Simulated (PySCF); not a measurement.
# Single-point calculation of SnH2F

- system: SnH2F, multiplicity 2, SMILES [F][SnH2]
- method: SPZ81/STO-3G, UKS (PySCF 2.14.0)

The geometry comes from this level: PBE0-D4/def2-TZVP.

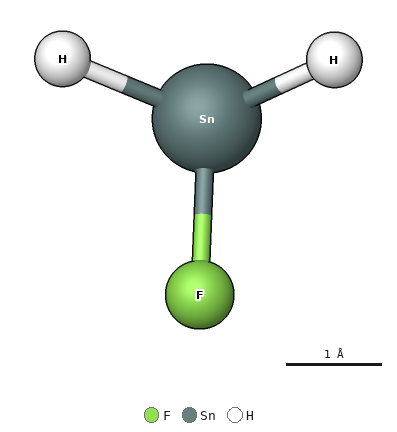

**Figure 1.** The input geometry (ball-and-stick view, seen on its broad side). Sticks mark near contacts.

Input file (job.py)
```python
from pyscf import gto, dft
from pyscf import df

mol = gto.Mole()
mol.atom = 'F -1.552600 -0.190000 0.640700; Sn 0.028300 -0.242200 -0.468300; H 1.184100 -1.054400 0.524100; H 0.395700 1.426200 -0.716700'
mol.basis = 'sto-3g'
mol.verbose = 3
mol.charge = 0
mol.spin = 1
mol.max_memory = 1860
mol.build()

myscf = dft.UKS(mol)
myscf.xc = 'lda,pz'
myscf = myscf.density_fit(auxbasis=df.aug_etb(mol, beta=2.0))
myscf.max_cycle = 100
myscf = myscf.newton()
myscf.kernel()

etot = myscf.e_tot
print('Final energy', etot)
```

Run as:
```bash
OMP_NUM_THREADS=1 python job.py
```

The program's output
```
WARN: HOMO -0.481633784483123 >= LUMO -0.481633784483123

converged SCF energy = -6058.41331499002  <S^2> = 0.75017533  2S+1 = 2.0001753
Final energy -6058.4133149900235
```

Results in brief

- outcome: converged
- total energy: −6058.413315 hartree
- basis functions: 34
- ⟨S²⟩: 0.750
- dipole moment: 0.32 D
- hardware: 1 thread of Arm Neoverse V2, 24 GiB of memory available, shared host
- wall time: 3.3 s
- peak memory: 0.18 GiB

Remarks

The record of the run, not the program, notes: no relativistic term for heavy atoms.
